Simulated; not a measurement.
# C8H17N3Ti: what the fields show

Input file:

```
crystal:
  periodic: [false, false, false]
  atoms:
    - {symbol: C, position_ang: [0.345523, 2.425879, -0.527723]}
    - {symbol: N, position_ang: [-0.226115, 1.595636, 0.501429]}
    - {symbol: C, position_ang: [0.057348, 2.119457, 1.813447]}
    - {symbol: Ti, position_ang: [-0.765770, -0.215304, 0.200909]}
    - {symbol: N, position_ang: [-1.634082, 0.015090, -1.489497]}
    - {symbol: N, position_ang: [-2.014509, -0.403060, 1.637989]}
    - {symbol: C, position_ang: [-0.220880, -2.521543, 0.622131]}
    - {symbol: C, position_ang: [0.664047, -1.697243, 1.347049]}
    - {symbol: C, position_ang: [1.439570, -0.970733, 0.418110]}
    - {symbol: C, position_ang: [1.034596, -1.336470, -0.885543]}
    - {symbol: C, position_ang: [1.619247, -0.836614, -2.162571]}
    - {symbol: C, position_ang: [0.004621, -2.296133, -0.746503]}
    - {symbol: H, position_ang: [-0.023417, 3.459611, -0.445907]}
    - {symbol: H, position_ang: [0.083643, 2.045027, -1.515347]}
    - {symbol: H, position_ang: [1.444985, 2.476404, -0.455607]}
    - {symbol: H, position_ang: [-0.416664, 1.505998, 2.579983]}
    - {symbol: H, position_ang: [1.140075, 2.154117, 2.019243]}
    - {symbol: H, position_ang: [-0.316995, 3.149771, 1.912141]}
    - {symbol: H, position_ang: [-2.343846, 0.731084, -1.580072]}
    - {symbol: H, position_ang: [-1.665754, -0.586758, -2.296992]}
    - {symbol: H, position_ang: [-2.180416, -1.178765, 2.259237]}
    - {symbol: H, position_ang: [-2.766581, 0.267865, 1.731676]}
    - {symbol: H, position_ang: [-0.971561, -3.174773, 1.040479]}
    - {symbol: H, position_ang: [0.714755, -1.606973, 2.421818]}
    - {symbol: H, position_ang: [2.200340, -0.241655, 0.657411]}
    - {symbol: H, position_ang: [0.881215, -0.831783, -2.965757]}
    - {symbol: H, position_ang: [2.002278, 0.179380, -2.053925]}
    - {symbol: H, position_ang: [2.452566, -1.472519, -2.477472]}
    - {symbol: H, position_ang: [-0.538186, -2.755005, -1.560138]}
basis:
  gaussian: {orbitals: def2-TZVPP}
hamiltonian: {xc: pbe0, dispersion: d4}
output: {orbitals: {seedname: orbitals}}
```

Launched as:

```sh
dft run in.yaml --threads 11 --pin off --events-out ev --progress --plain --max-ram 120832MiB --backend cuda --devices 0, --max-vram 75GiB
```

Geometry: PBE0-D4/def2-TZVP.

All numbers below come from RKS PBE0-D4/def2-TZVPP.

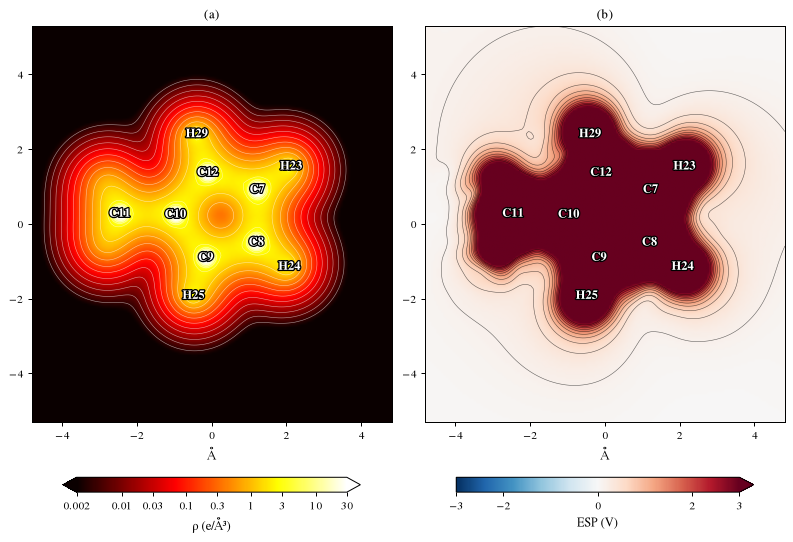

Figure 1. (a) total electron density; (b) electrostatic potential on the plane of atoms C9, C10 and C12.

Question: What does the map show?

Answer:
- Atoms in the plane: C and H.
- C–C (1.41 Å): ρ is about 2.1 e/Å³ halfway.
- C–C (1.49 Å): the density is about 1.8 e/Å³ at the midpoint.
- The potential has no marked negative region in this plane.

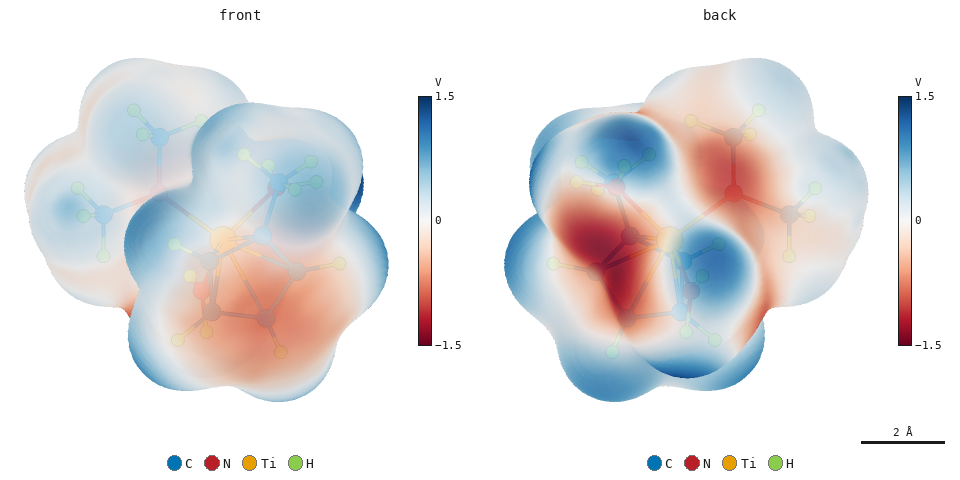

Figure 2. The electrostatic potential painted on the density surface at 0.002 e/bohr³, seen from the front and from behind; the colour scale runs from red (negative) to blue (positive).

Question: Where is the surface potential most negative and most positive?

Answer: The most negative region (about −1.4 V) lies over N5, the most positive (about +1.3 V) over H20 and H21. N5 is a likely acceptor of a hydrogen bond.

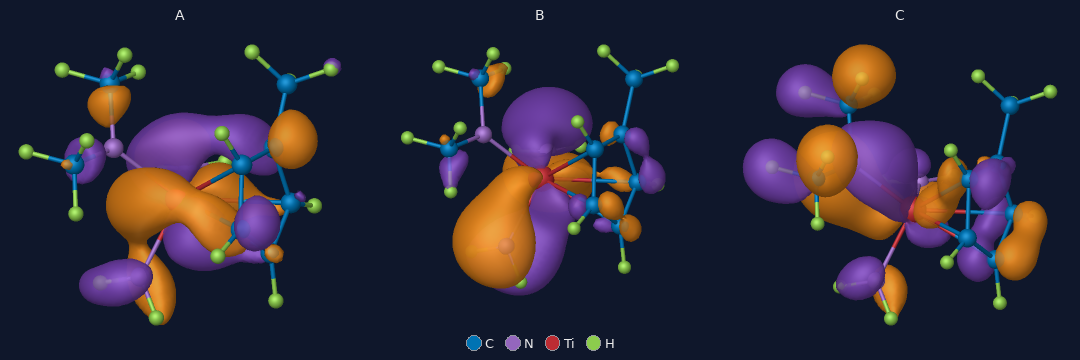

Figure 3. Three frontier orbitals at ±0.08 Å⁻³ᐟ² (orange and purple are the two phases), in no order.

Question: Order the three orbitals by energy and name them.

Answer: B is the HOMO−1 (−6.51 eV). Its weight (Hirshfeld) is mainly on N6 (about 35 %), N5 (about 35 %) and Ti4 (about 15 %). C is the HOMO (−5.80 eV). It lies mainly on N2 (about 45 %), Ti4 (about 15 %), C3 (about 5 %) and C1 (about 5 %). A is the LUMO (−0.61 eV). By Hirshfeld shares it lies mainly on Ti4 (about 65 %) and N5 (about 5 %).

Question: What is the HOMO–LUMO gap?

Answer: 5.19 eV between the orbital energies.

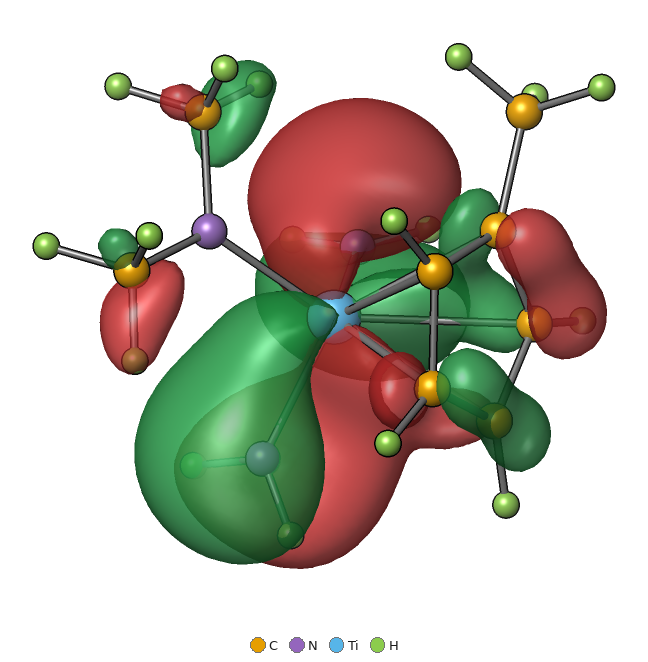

Figure 4. The HOMO−1 at ±0.06 Å⁻³ᐟ² (green and red are the two phases), seen at a tilt.

Question: Describe this orbital and give its energy.

Answer: Its weight (Hirshfeld) is mainly on N6 (about 35 %), N5 (about 35 %) and Ti4 (about 15 %). Its energy is −6.51 eV.

The PBE0-D4/def2-TZVPP single point behind this (29 atoms in its input) took 2.7 s (wall time) on one NVIDIA H100 GPU, with 11 threads of AMD EPYC 7R13. The host was shared, so the time is rough. The program was a development build.
